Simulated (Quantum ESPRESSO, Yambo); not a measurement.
# BiTeBr (1T monolayer (Janus)): G0W0 with Yambo, start to end, part 3 of 3

Aim: the G0W0 gap of BiTeBr (1T monolayer (Janus)) on PBE with spin-orbit coupling, step by step.

Quantum ESPRESSO 7.5 and Yambo 5.3.0; PBE and many-body steps on it, plane waves. Known limits of the many-body steps: not at the basis limit.

So far. Step 3 (Bands along the symmetry lines): The gap is 0.811 eV, −0.025 eV from the run before at this level. Step 4 (Empty states on the mesh, 6×6×1 mesh, 212 bands): On this mesh the gap is 0.863 eV.

## 6. Screening and self-energy, 6×6×1 mesh, 212 bands, screening to 74.8 eV

G0W0 replaces the xc potential by the self-energy, built once from these orbitals. Only a window of levels is corrected, while the sums run over the empty bands that the input names.

This step: G0W0 on PBE with spin-orbit coupling, plane waves, norm-conserving pseudopotentials.

Input file gw1.in:

```
HF_and_locXC
gw0
dyson
ppa
em1d
rim_cut
rim_w
RandQpts= 3000000
RandGvec= 100 RL
CUTGeo= "slab z"
RandGvecW= 9 RL
EXXRLvcs= 88 Ry
VXCRLvcs= 352 Ry
Chimod= "HARTREE"
% BndsRnXp
 1 | 212 |
%
NGsBlkXp= 5.5 Ry
% LongDrXp
 1 | 1 | 0 |
%
% GbndRnge
 1 | 212 |
%
DysSolver= "n"
ExtendOut
PPAPntXp= 27.21138 eV
% QPkrange
 1 | 1 | 61 | 68 |
%
```

Started as:

```console
> OMP_NUM_THREADS=4 mpirun -n 4 yambo -F gw1.in -J gw1 -C gw1 > gw1.log
```

Output:

```text
 Yambo, version 5.3.0

 [02] CORE Variables Setup
 =========================

  [... cell, symmetries and grids as in the set-up ...]

  [02.05] Energies & Occupations
  ==============================

  [X] === General ===
  [X] Electronic Temperature                        :  0.000000  0.000000 [eV K]
  [X] Bosonic    Temperature                        :  0.000000  0.000000 [eV K]
  [X] Finite Temperature mode                       : no
  [X] El. density                                   :  0.24417E+24 [cm-3]
  [X] Fermi Level                                   : -0.547049 [eV]

  [X] === Gaps and Widths ===
  [X] Conduction Band Min                           :  0.862973 [eV]
  [X] Valence Band Max                              :  0.000000 [eV]
  [X] Filled Bands                                  :   64
  [X] Empty Bands                                   :   65  212
  [X] Direct Gap                                    :  0.862973 [eV]
  [X] Direct Gap localized at k                     :  1
  [X] Indirect Gap                                  :  0.862973 [eV]
  [X] Indirect Gap between kpts                     :  1  1
  [X] Last valence band width                       :  0.612920 [eV]
  [X] 1st conduction band width                     :  1.409987 [eV]

 [03] Transferred momenta grid and indexing
 ==========================================

 IBZ Q-points                                      :   7
 BZ  Q-points                                      :   36

 K/Q-points units:
 rlu = crystal or reduced units; cc = cartesian coordinates; iku = interal k-units

 Q [1]          [rlu]:  0.000000  0.000000  0.000000
 Q [2]          [rlu]: -0.43438E-17  0.16667       0.0000
 Q [3]          [rlu]: -0.86877E-17  0.33333       0.0000
 Q [4]          [rlu]:  0.13032E-16 -0.50000       0.0000
 Q [5]          [rlu]:  0.166667  0.166667  0.000000
 Q [6]          [rlu]:  0.166667  0.333333  0.000000
 Q [7]          [rlu]:  0.333333  0.333333  0.000000

 [04] Coloumb potential Random Integration (RIM)
 ===============================================

 Performing RIM of v_slab

  [04.01] RIM initialization
  ==========================

  * Diagonal components only detected *

  8 x (sBL volume)        :  0.031164 [a.u.]
  sBZ random points       :  3000000
  Points outside the sBZ  :  24000829
  RL volume               :  0.140237 [a.u.]
  Integrated volume       :  0.140232 [a.u.]

  [04.02] RIM integrals
  =====================

  Gamma point sphere radius             :  0.034545 [a.u.]
  Points outside the sphere             :  2398884
  [Int_sBZ(q=0) 1/q^2]*(Vol_sBZ)^(-1/3) =:  7.450187
                                 should be <:  7.795600

  Summary of Coulomb integrals for non-metallic bands |Q|[au] RIM/Bare

  Q [1] 0.100000E-4 0.955691 * Q [2] 0.147124 0.980417
  Q [5] 0.254826 1.019411 * Q [3] 0.294248 1.020134
  Q [6] 0.389254 1.016611 * Q [4] 0.441372 1.014170
  Q [7] 0.509653 1.011101
  Non-periodic chartesian directions : none
  Optical renormalization            :  30.23562 [au]
  Polarizability dimension           : length

 [05] Coloumb potential CutOffslab
 =================================

 Cut directionsZ
 Slab Cutoff:Z
 Symmetry test passed : yes

 [06] Dipoles
 ============

  [06.01] Setup: observables and procedures
  =========================================

  [WARNING] [x,Vnl] slows the Dipoles computation. To neglect it rename the ns.kb_pp file

 [07] Dynamic Dielectric Matrix (PPA)
 ====================================

 [WR./gw1//ndb.pp]---------------------------------------------------------------
  Brillouin Zone Q/K grids (IBZ/BZ)                :    7   36    7   36
  RL vectors                                       :  28517 [WF]
  Coulomb cutoff potential                         : slab z
  Electronic Temperature                           :  0.000000 [K]
  Bosonic    Temperature                           :  0.000000 [K]
  PPA    diel. fun.  energies                      : Perdew, Burke & Ernzerhof(X)+Perdew, Burke & Ernzerhof(C)
  wavefunctions                                    : Perdew, Burke & Ernzerhof(X)+Perdew, Burke & Ernzerhof(C)
  Global Gauge                                     : length
  X matrix size                                    :   461
  X band range                                     :    1  212
  X e/h energy range                               : -1.000000 -1.000000 [eV]
  X Time ordering                                  : R
  X Hxc Kernel                                     : HARTREE
  X Drude frequency                                :  0.000000  0.000000
  X poles                                          :  100.0000 [o/o]
  RL vectors in the sum                            :  28517
  [r,Vnl] included                                 : yes
  Field direction                                  :  0.707107E-5  0.707107E-5   0.00000
  BZ energy Double Grid                            : no
  BZ energy DbGd points                            : 0
  BZ Q point size factor                           : -1.000000
  X Optical Averaged directions                    : none

 [08] Local Exchange-Correlation + Non-Local Fock
 ================================================

 [VXC] Plane waves :  197395
 [EXS] Plane waves :  24691

 QP @ state[ 1 ] K range:  1  1
 QP @ state[ 1 ] b range:   61   68

 [xc] Functional : Perdew, Burke & Ernzerhof(X)+Perdew, Burke & Ernzerhof(C)
 [xc] LIBXC used to calculate xc functional
  PP Number of Atomic Species                      :  3
  NLCC RL compoments                               :  197395
  PP Number of Atomic Species                      :  3
  NLCC RL compoments                               :  197395

 [xc] E_xc :  -49.84087 [Ha]
      E_xc :  -99.68175 [Ry]

  Local XC kind (lXC) : Perdew, Burke & Ernzerhof(X)+Perdew, Burke & Ernzerhof(C)
  Non-Local XC kind (nlXC) : Hartree-Fock

  Corrections @ K [1] :  [eV]
 <61|nlXC|61> = -13.44540  0.60283E-17 <61|lXC|61> = -12.00391  0.94408E-16
 <62|nlXC|62> = -13.44539 -0.59108E-17 <62|lXC|62> = -12.00391 -0.23602E-16
 <63|nlXC|63> = -14.08002 -0.36754E-17 <63|lXC|63> = -12.72877  0.70760E-17
 <64|nlXC|64> = -14.08002 -0.25224E-17 <64|lXC|64> = -12.72878 -0.68225E-17
 <65|nlXC|65> = -10.32745  0.17709E-17 <65|lXC|65> = -12.45247  0.94408E-16
 <66|nlXC|66> = -10.32744  0.22098E-17 <66|lXC|66> = -12.45247 -0.94408E-16
 <67|nlXC|67> = -7.943895  0.27821E-19 <67|lXC|67> = -11.32793  0.18882E-15
 <68|nlXC|68> = -7.943903 -0.50146E-19 <68|lXC|68> = -11.32793  0.70806E-16

 [09] Dyson equation: Newton solver
 ==================================

  [09.01] RIM-W interpolation
  ===========================

  [WARNING] RIM-W works only for 2D semiconductors with slab cutoff
  Found compatible q grid: 2D
  q_min[ 1 ]:  0.16667      0.18432E-11   0.0000     [rlu]
   0.166667  0.083333  0.000000 [iku]
  q_min[ 2 ]:  0.43438E-17  0.16667       0.0000     [rlu]
  -0.88498E-11  0.16667       0.0000     [iku]
  G-vectors :   9
  G-vectors loaded:   61
  Number of interpolated frequencies:  2

  Evaluating coefficients q = 0
  Evaluating coefficients q = 0

  [09.02] RIM-W integrals
  =======================

  8 x (sBL volume)        :  0.031164 [a.u.]
  sBZ random points       :  3000000
  Points outside the sBZ  :  24000829
  RL volume               :  0.140237 [a.u.]
  Integrated volume       :  0.140232 [a.u.]

  [09.03] RIM integrals
  =====================

  Comparison between head Wc = W - v averages: < Wc > [au] RIM-W/RIM

   < -Wc [Q = 1] > 0.332729E-1 0.559313E-4 * < -Wc [Q = 2] > 0.005307 0.005165
   < -Wc [Q = 3] > 0.001022 0.001003 * < -Wc [Q = 4] > 0.352142E-3 0.348748E-3
   < -Wc [Q = 5] > 0.001477 0.001446 * < -Wc [Q = 6] > 0.492471E-3 0.486897E-3
   < -Wc [Q = 7] > 0.233085E-3 0.231079E-3

  Comparison between head Wc = W - v averages: < Wc > [au] RIM-W/RIM

   < -Wc [G = 1,G`=0] > 0.332729E-1 0.559313E-4 * < -Wc [G = 2,G`=0] >-0.001540 0.000000
   < -Wc [G = 3,G`=0] >-0.001540 0.000000 * < -Wc [G = 4,G`=0] >-0.228857E-4  0.00000
   < -Wc [G = 5,G`=0] >-0.229123E-4  0.00000 * < -Wc [G = 6,G`=0] > 0.125181E-3  0.00000
   < -Wc [G = 7,G`=0] > 0.125210E-3  0.00000 * < -Wc [G = 8,G`=0] >-0.147499E-4  0.00000
   < -Wc [G = 9,G`=0] >-0.147508E-4  0.00000

 [10] G0W0 (W PPA)
 =================

 [  GW  ] Bands range     :    1  212
 [GW/PPA] G damping       :  0.100000 [eV]

 QP @ state[ 1 ] K range:  1  1
 QP @ state[ 1 ] b range:   61   68

  Sc/G bands                                       :    1  212
  Sc/G damping                                     :  0.100000 ev
  Sc bands terminator                              : no
  Sx RL components                                 :  24691

  QP @ state[ 1 ] K range                          :  1  1
  QP @ state[ 1 ] b range                          :   61   68
  GF energies kind                                 : Perdew, Burke & Ernzerhof(X)+Perdew, Burke & Ernzerhof(C)
  GF WF`s kind                                     : Perdew, Burke & Ernzerhof(X)+Perdew, Burke & Ernzerhof(C)
  Xs energies kind                                 : Perdew, Burke & Ernzerhof(X)+Perdew, Burke & Ernzerhof(C)
  Xs WF`s kind                                     : Perdew, Burke & Ernzerhof(X)+Perdew, Burke & Ernzerhof(C)

 [14] Game Over & Game summary
```

This step gave:

- G0W0 gap on the points computed: 1.665 eV
- starting gap on the mesh: 0.8630 eV
- k of the valence top: 0, 0, 0
- k of the conduction bottom: 0, 0, 0
- least direct G0W0 gap on the computed points: 1.665 eV
- Z at the valence top: 0.7377
- Z at the conduction bottom: 0.7444

The gap on the mesh goes from 0.86 eV to 1.66 eV, a correction of +0.80 eV. The start differs from the 0.84 eV found before because the two sample other k points.

Limits: finite bands, cutoff and mesh. v1 is the top filled band, c1 the lowest empty one. Levels before and after the correction, in eV, zero at the valence-band top of each column:

```csv
,conduction bottom,valence top
Kohn-Sham,0.86,0.00
G0W0,1.66,0.00
```

```csv
,level,energy (eV)
Kohn-Sham,Γ v4-v3,-0.190
Kohn-Sham,Γ v2-v1,0.000
Kohn-Sham,Γ c1-c2,0.863
Kohn-Sham,Γ c3-c4,2.421
G0W0,Γ v4-v3,-0.268
G0W0,Γ v2-v1,0.000
G0W0,Γ c1-c2,1.665
G0W0,Γ c3-c4,3.252
```

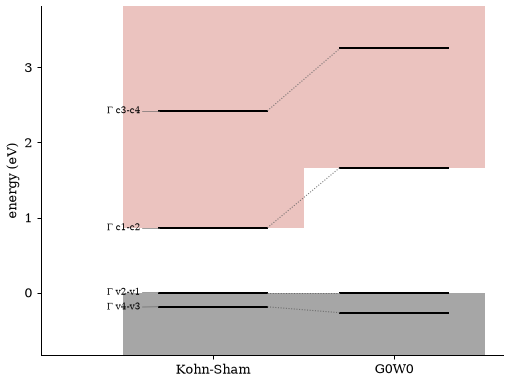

Levels before and after the correction. Shaded: valence and conduction bands.

## 7. Where the time went

Times are wall times on the hardware named with each run, good to a factor of about two.

```csv
step,time,memory (GiB)
ground state,1.8 min,5.6
bands along the symmetry lines,56 s,7.6
empty states on the mesh,1.8 min,4.8
```

## 8. What came out

```
PBE gap                              : 0.81 eV, indirect
G0W0 gap on the mesh                 : 1.66 eV
G0W0 gap over the zone (rigid shift) : 1.61 eV
GW settings                          : 6×6×1 mesh, 212 bands, screening to 74.8 eV, Godby-Needs plasmon pole
known limits                         : not at the basis limit
```

**Reading.** G0W0 moves the gap on the mesh from 0.86 eV to 1.66 eV (+0.80 eV), with Z of 0.74 and 0.74 at the edges. The mesh misses the band edges by 0.05 eV in all; a rigid shift gives 1.61 eV for the zone. Only 1 of the mesh's irreducible points was corrected, so a valley elsewhere could overtake. The dearest step here is «screening and self-energy». Bands and cutoff are finite, so the gap is not at the basis limit. The miss can reach some tenths of an eV and take either sign; the mesh is an error of its own. In the G0W0 run levels were corrected at 1 k point alone, so a gap called «on the mesh» is the least over those, and an edge elsewhere would be missed. A denser mesh or path gives a starting gap of 0.81 eV: the GW mesh misses a band edge, so its gaps are not the fundamental one.

[Paths, hosts, dates, memory and timing lines, banners, echoed tables and standing remarks are left out of the program output.]

[Logs are printed without paths, hosts, clocks, repeated set-up lines and the standing remarks that a program may print on its own settings, such as how far it seeks lower states.]

[Runs of the session that timed out or met a known fault of the program may be left out.]

[Hosts, paths, dates, database ids (printed as entryN), source tags and the programs' standing remarks are cut or masked in the printed files.]
